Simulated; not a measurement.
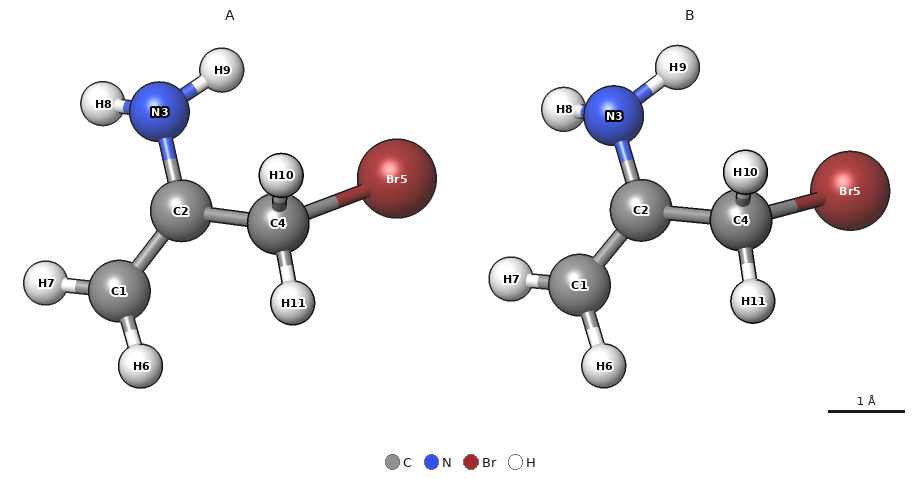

Two geometries of C3H6BrN (coarse preliminary run), drawn at one scale. One is the start of a relaxation, the other its converged end. The picture is a ball-and-stick view, seen at a tilt.

Theory: RKS PBE-D4/def2-SVP. Set-up: force threshold 0.03 eV/Å; at most 200 steps.

Which geometry has the lower energy?

Answer. Structure A is the relaxed one. The start comes from a force field. Over 5 accepted moves (6 points after the start) the energy falls by 0.693 eV. Largest force component: 5.1 eV/Å at the start, 0.022 eV/Å at the end. The line search rejected the trial step at point 3 of the run, counted from 0. The largest move after the best rigid fit is that of Br5, 0.20 Å. Largest moves by element: Br 0.20 Å, H 0.11 Å, C 0.11 Å, N 0.09 Å. Among the contacts that change: C4–H10 1.017 → 1.106 Å, N3–H9 1.085 → 1.026 Å, C1–H6 1.154 → 1.097 Å, C4–Br5 1.939 → 1.995 Å. Bond angles that change, for instance: C1–C2–N3 118.6° → 125.3°, Br5–C4–H10 109.2° → 103.8°, C2–C4–Br5 107.1° → 111.9°. Cost: 9 s on 4 threads of Arm Neoverse V2 (shared host).
